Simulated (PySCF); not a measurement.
```xyz
19

Si   -2.3028    0.5260   -0.7189
C    -1.9228   -1.0719    0.2405
Si   -0.0840   -1.3161    0.6815
O     0.6728   -1.2882   -0.7843
B     1.4883   -0.5481   -1.5207
Si    2.2464    1.1129   -0.7654
O     1.8114    1.1385    0.8266
Si    0.8915    0.3648    1.9235
H    -1.9635    1.6963    0.0969
H    -3.7361    0.5620   -1.0383
H    -1.5474    0.5606   -1.9757
H    -2.2598   -1.9221   -0.3536
H    -2.5079   -1.0969    1.1594
H     0.1864   -2.7161    1.0617
H     1.7246   -0.9693   -2.6032
H     1.7256    2.3951   -1.2696
H     3.7097    1.2400   -0.6797
H     0.0143    1.4065    2.4730
H     1.8437   -0.0645    2.9569
```

Geometry: GFN2-xTB.

These are results of PySCF 2.14.0, PBE0/pcSseg-1, SCF density, gas phase, non-relativistic, not measurements.

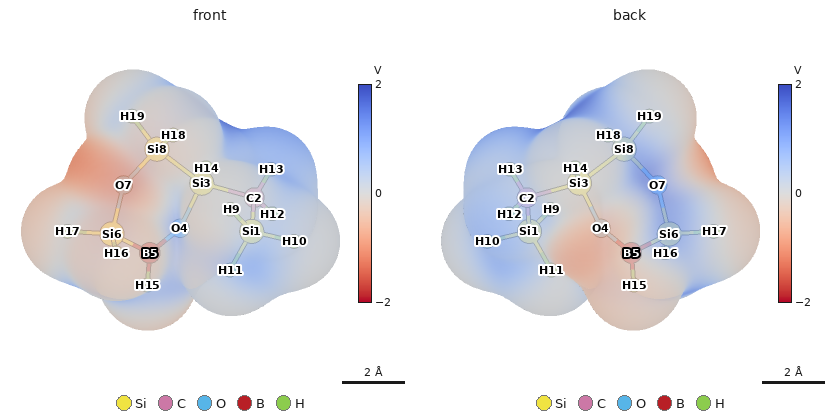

CH11BO2Si4. The electrostatic potential painted on the density surface at 0.001 e/bohr³, seen from the front and from behind; red is negative and blue positive.

### Describe the electrostatic potential map.

The most negative region (about −1.0 V) lies over O7, the most positive (about +1.5 V) over Si3 and Si8. O7 is a likely acceptor of a hydrogen bond.

Time and hardware: the PBE0/pcSseg-1 NMR shielding run behind this (19 atoms in its input) took 1.7 min on one thread of Arm Neoverse N1, with a peak memory of 0.97 GiB. The host was shared with other jobs.
